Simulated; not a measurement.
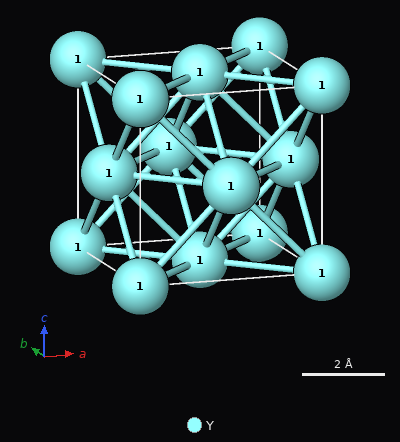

*The input geometry (ball-and-stick view of the cell 4 times as large as that of the calculation, set on its symmetry axes, seen slightly off an axis; atoms are numbered from 1 in the order of the input). An atom can appear more than once, as a periodic image.*

## Single-point calculation, with input and output: Y

- system: Y (Fm-3m, 1 atom in the cell)
- method: DFT, LDA, PAW with the program's default frozen-core files, scalar-relativistic, no spin polarisation

Its volume is 0.88 times that of the source entry. It belongs to a series of runs on one base structure; here: volume scaled by 0.88, PAW files, ecut 800. Figures and captions count atoms from 1; the log counts them from 0 in places.

## Input file
```yaml
crystal:
  lattice:
    - [0.0, 2.350063646, 2.350063646]
    - [2.350063646, 0.0, 2.350063646]
    - [2.350063646, 2.350063646, 0.0]
  atoms:
    - { symbol: "Y", position: [0.0, 0.0, 0.0] }
kpoints:
  mp_grid: { grid: [13, 13, 13] }
scf:
  occupations: { method: fermi_dirac, width: 0.08 }
hamiltonian:
  xc: lda
  pseudopotentials: { kind: paw }
output:
  forces: true
  stress: true
  eigenvalues: true
  write_density: true
  write_potential: true
  elf: true
  volumetric_format: npy
basis:
  ecutwfc: 800
```

Command:
```bash
dft run input.yaml --threads 1 --pin off --max-ram 2048MiB --backend cpu --events-out ev --progress --plain --runs-dir out
```

## Log
```
Engine: dft, aarch64-unknown-linux-gnu
Pseudopotentials: kind: paw
Pseudopotential: Y, paw, valence charge 11, recommended cutoff 420 eV (normal), Y.paw
Functional definition: SPW92
  exchange = slater_x
  correlation = pw_c
Crystal: 1 atoms, lattice volume = 25.958 Å³
Basis set: ecut = 800 eV, 1363 PW (Γ)
Bands: 10, of which v1, the nominal top of the filled ones, is band 6 counted from 1 (5 counted from 0)
Symmetry: 48 space group operations
Space group: Fm-3m (ITA 225), of the structure as read, at distance tolerance 3.0e-5 Å
k-points: 84 of 2197
Non-local potential: Y, projectors of the file, l = 0: 3, l = 1: 2, l = 2: 2, l = 3: 1
PAW form: soft (Blöchl's): semilocal exchange-correlation on the pseudo side does not see the compensation charge
PAW frozen core: Y, regenerated for the run's functional, and the local potential with it (the file was generated under x = pbe(κ = 0.804, μ = 0.2195149727645171), c = pbe(β = 0.06672455060314922))
PAW one-centre angular grid: Y, 590 points (default); XC on 64 Gauss nodes
Initial density: superposition of atomic densities (neutral atoms: chi_scale 0, normalization atom), corrected by the library's trained network
Initial wavefunctions: pseudopotential atomic-orbital guess
Functional: x = slater, c = lda
SCF iter   1: F=—  HF=-3745.492126 eV  |F-HF|=—  |Δ(HF+E_count)|=         —  Δρ=5.50e-3  dr2=2.38e-3  ethr=1.77e-3  ⟨swp⟩=5.0  Hψ=4943  notcnv=0
preconditioner: auto → none  [metal: Δε(μ)=0.037 eV  Ē_g=5.221 eV  σ=0.080 eV  W_gap=0.11  n_scr=8 (ndim 8)  ℏωp=12.6 eV  f_vac=0.000  D(μ)=1.22/eV (n_scr^D=14)  sad-step TF]
SCF iter   2: F=—  HF=-3745.492009 eV  |F-HF|=—  |Δ(HF+E_count)|=   1.17e-4  Δρ=2.99e-3  dr2=8.25e-4  ethr=2.16e-5  ⟨swp⟩=1.5  Hψ=1570  notcnv=0
SCF iter   3: F=—  HF=-3745.491938 eV  |F-HF|=—  |Δ(HF+E_count)|=   7.08e-5  Δρ=4.19e-4  dr2=4.00e-5  ethr=7.50e-6  ⟨swp⟩=3.0  Hψ=1301  notcnv=0
SCF iter   4: F=—  HF=-3745.491923 eV  |F-HF|=—  |Δ(HF+E_count)|=   1.45e-5  Δρ=7.99e-5  dr2=1.09e-6  ethr=3.64e-7  ⟨swp⟩=2.3  Hψ=1288  notcnv=0
iter 5 did not close the SCF: its close was put off for the readings that it lacked (scf_convergence_deferred on its scf_iter line)
SCF iter   5: F=-3745.491924 eV  HF=-3745.491924 eV  |F-HF|=4.29e-8  |Δ(HF+E_count)|=   2.35e-7  Δρ=1.47e-5  dr2=5.29e-8  ethr=9.92e-9  ⟨swp⟩=2.4  Hψ=1249  notcnv=0
SCF iter   6: F=-3745.491924 eV  HF=-3745.491924 eV  |F-HF|=2.18e-11  |Δ(HF+E_count)|=   2.39e-8  Δρ=7.22e-7  dr2=7.06e-11  ethr=4.81e-10  ⟨swp⟩=5.1  Hψ=4119  notcnv=0
SCF 1 converged in 6 iterations: F = -3745.491924 eV  dr2 = 7.06e-11
  greatest PAW one-centre occupation: 0.993 electrons in one spin orbital (limit 2), on the Y atom at site 0 (counted from 0), in its partial waves of l = 0
SCF converged after 6 iterations
Free energy (F): -3745.491924 eV
Harris-Foulkes:  -3745.491924 eV  (|F-HF|=2.18e-11)
Internal energy: -3745.466383 eV  (E = F + TS)
E sigma→0 (E₀):  -3745.479153 eV
Entropy (-TS):   -0.025541 eV (-25.541 meV/atom)
Fermi energy:    12.033035 eV
--- Per-component energies (eV) ---
  E_band       = -87.708962
  E_kinetic    = 309.601826
  E_local      = -530.718520  (includes V_loc(G=0)·N_el)
  E_nonlocal   = 54.996169
  E_hartree    = 167.889346
  E_xc         = -173.058898
  E_vxc        = -200.319592  (∫ρ·V_xc dr)
  E_paw        = -2724.691993  (= ΣΔE_a)
  E_vpaw       = -57.047535  (= ΣTr[D̂ρ^β])
  E_aug_tail   = 0.000001  (compensation charges beyond the density's cutoff)
  E_ewald      = -849.813899
  E_core_change = 0.329586  (= ΣΔE_core)
  E_smearing   = -0.025541  (= −TS)
  E_closure    = -0.000000  (closes the sum)
  Σ components = -3745.491924   (vs F -3745.491924, Δ=0.00e0)
--- Forces (eV/Å), atoms counted from 1 ---
  atom   1  Y      0.00000000    -0.00000000    -0.00000000
  max |Σ_I F_I| component: 7.40e-32 eV/Å
--- Stress (GPa, compression-positive) ---
        7.090856      -0.000000      -0.000000
        0.000000       7.090856       0.000000
        0.000000       0.000000       7.090856
  P = ⅓ Tr σ = 7.0909 GPa (70.909 kbar)
--- Band table (eV; the first three rows and the last of 84) ---
  k-point 0: bands = ["-30.0154", "-9.5013", "-9.5013", "-9.5013", "7.1058", "14.0070", "14.0070", "14.0070", "16.6307", "16.6307"]
  k-point 1: bands = ["-30.0057", "-9.5754", "-9.5099", "-9.5099", "7.2967", "13.7973", "14.0969", "14.0969", "16.5175", "16.5175"]
  k-point 2: bands = ["-29.9787", "-9.7761", "-9.5339", "-9.5339", "7.8267", "13.3316", "14.2902", "14.2902", "16.3333", "16.3333"]
  k-point 83: bands = ["-29.7875", "-10.3198", "-10.2200", "-9.9213", "11.0140", "12.2209", "12.6166", "15.3265", "18.9377", "20.8583"]
```

## File v_z.tsv
```
# z_ang	v_es[eV]	v_tot[eV]
# format = dft-planar-average/11
# xc	lda
# density_cutoff_ev	3200
# datasets	Y=:simpson_from_first_knot:soft:shift=-1529426
# lattice	0.000000000	2.350063646	2.350063646
# lattice	2.350063646	0.000000000	2.350063646
# lattice	2.350063646	2.350063646	0.000000000
# sites	1
# site	39	0.000000000	0.000000000	0.000000000
0.000000	-3.657269e0	-1.680791e1
0.103859	-3.499416e0	-1.660102e1
0.207718	-3.028018e0	-1.598296e1
0.311577	-2.250635e0	-1.496408e1
0.415436	-1.182958e0	-1.356802e1
0.519296	1.468656e-1	-1.183778e1
0.623155	1.693269e0	-9.840215e0
0.727014	3.388427e0	-7.667928e0
0.830873	5.140328e0	-5.437761e0
0.934732	6.837246e0	-3.283758e0
1.038591	8.363322e0	-1.340348e0
1.142450	9.624982e0	2.838654e-1
1.246309	1.058002e1	1.536143e0
1.350169	1.124877e1	2.432179e0
1.454028	1.168998e1	3.031258e0
1.557887	1.194865e1	3.382009e0
1.661746	1.203458e1	3.498100e0
1.765605	1.194865e1	3.382009e0
1.869464	1.168998e1	3.031258e0
1.973323	1.124877e1	2.432179e0
2.077182	1.058002e1	1.536143e0
2.181042	9.624982e0	2.838654e-1
2.284901	8.363322e0	-1.340348e0
2.388760	6.837246e0	-3.283758e0
2.492619	5.140328e0	-5.437761e0
2.596478	3.388427e0	-7.667928e0
2.700337	1.693269e0	-9.840215e0
2.804196	1.468656e-1	-1.183778e1
2.908055	-1.182958e0	-1.356802e1
3.011915	-2.250635e0	-1.496408e1
3.115774	-3.028018e0	-1.598296e1
3.219633	-3.499416e0	-1.660102e1
```

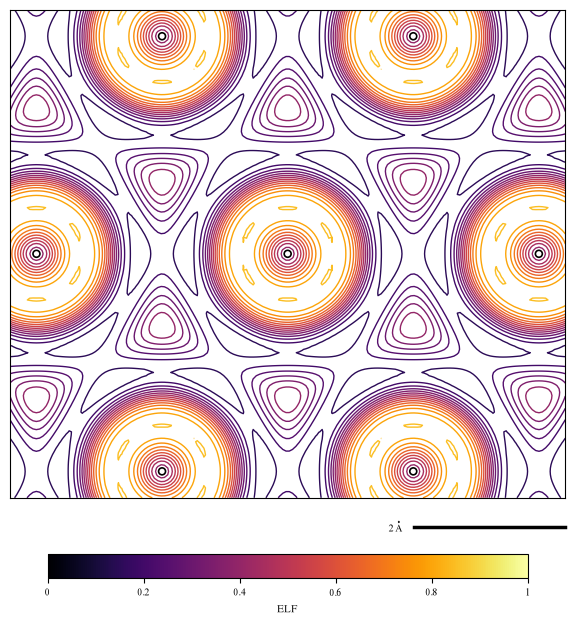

*ELF on the (111) plane of the conventional cell. Circles mark the nuclei in the plane (Y).*

Atoms in the plane: Y. Y–Y (3.32 Å): the ELF is about 0.15 at the midpoint; no shared electron pair. The strong features right at Y lie inside the PAW spheres (semicore, d or f shells) and say nothing about bonding. Core electrons are frozen (PAW), so the fields are smoothed inside the atomic spheres.

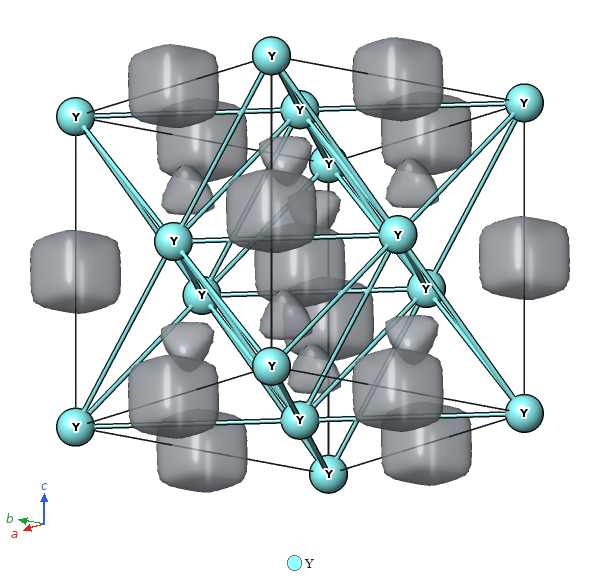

*Isosurface of the ELF at 0.5 (grey), seen at an oblique angle. Only the valence region is drawn (cores and ρ < 0.01 e/Å³ removed). Sticks mark near contacts. The outline is the cell set on symmetry axes.*

Values along the shortest contacts: Y–Y (3.32 Å): the ELF is about 0.15 at the midpoint (no localised pair between them).

## Summary

| quantity | value |
| --- | --- |
| outcome | converged |
| space group (tolerance 0.01 Å) | Fm-3m (225) |
| electrons treated | 11 |
| free energy | −3745.4919 eV |
| Fermi energy | 12.033 eV |
| pressure | 7.09 GPa |
| largest force (length of the vector) | under 0.001 eV/Å |
| hardware | 1 thread of Arm Neoverse V1, 112 GiB of memory available, shared host |
| wall time | 4.5 s |
| peak memory | 0.33 GiB |

## Remarks

The cell is under a pressure of 7.1 GPa at this level, so it is not at its equilibrium volume.
